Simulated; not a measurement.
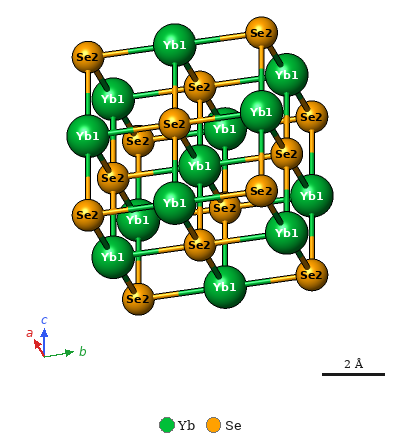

*The structure (ball-and-stick view of the cell 4 times as large as that of the calculation, set on its symmetry axes, seen at an oblique angle; atoms are numbered from 1 in the order of the input).*

Near neighbours in the crystal (not all of them lie inside the picture): Yb has 6 Se at 2.93 Å; Se has 6 Yb at 2.93 Å.

**YbSe: single-point calculation**

System: YbSe (Fm-3m, 2 atoms in the cell).
Method: DFT, PBE, plane waves, PAW.

The structure was built on a prototype by a generator; it need not be a known phase.

## The input
```yaml
crystal:
  lattice:
    - [0.0, 2.9283077763, 2.9283077763]
    - [2.9283077763, 0.0, 2.9283077763]
    - [2.9283077763, 2.9283077763, 0.0]
  atoms:
    - { symbol: Xx, position: [0.5, 0.5, 0.5] }
    - { symbol: Se, position: [0.0, 0.0, 0.0] }
basis:
  ecutwfc: 420
  ecutrho_ratio: 4
kpoints:
  mp_grid: { grid: [10, 10, 10] }
hamiltonian:
  xc: pbe
scf:
  occupations: { method: gaussian, width: 0.05 }
  max_iter: 50
output:
  forces: true
  stress: true
```

Command:
```bash
dft run input.yaml --threads 2 --pin off --max-ram 2662MiB --backend cpu --events-out ev --progress --plain --runs-dir out
```

## Log
```
Error: YAML parse error: error: line 7 column 17: `Xx` is not an element symbol (H … Og, case-exact)
 --> <input>:7:17
  |
5 |     - [2.9283077763, 2.9283077763, 0.0]
6 |   atoms:
7 |     - { symbol: Xx, position: [0.5, 0.5, 0.5] }
  |                 ^ `Xx` is not an element symbol (H … Og, case-exact)
8 |     - { symbol: Se, position: [0.0, 0.0, 0.0] }
9 | basis:
  |
```

## Outcome

| quantity | value |
| --- | --- |
| outcome | refused by the program |
| space group (tolerance 0.01 Å) | Fm-3m (225) |
| hardware | 2 threads of Arm Neoverse V2, 24 GiB of memory available, shared host |

## Diagnosis

The input was spoiled on purpose: an unknown element (`crystal.atoms[0].symbol`). The program refused the input: “YAML parse error: error: line 7 column 17: `Xx` is not an element symbol (H … Og, case-exact) --> <input>:7:17 | 5 | - [2.9283077763, 2.9283077763, 0.0] 6 | atoms: 7 | - { symbol: Xx, position: [0.5, 0.5, 0.5] } | ^ `Xx` is not an element symbol (H … Og, case-exact) 8 | - { symbol: Se, position: [0.0, 0.0, 0.0] } 9 | basis: |”

Run time: the run behind this (2 atoms in its input) lasted 0.02 s of wall time on 2 threads of Arm Neoverse V2. The machine was shared, so the time is rough. The program was a development build.
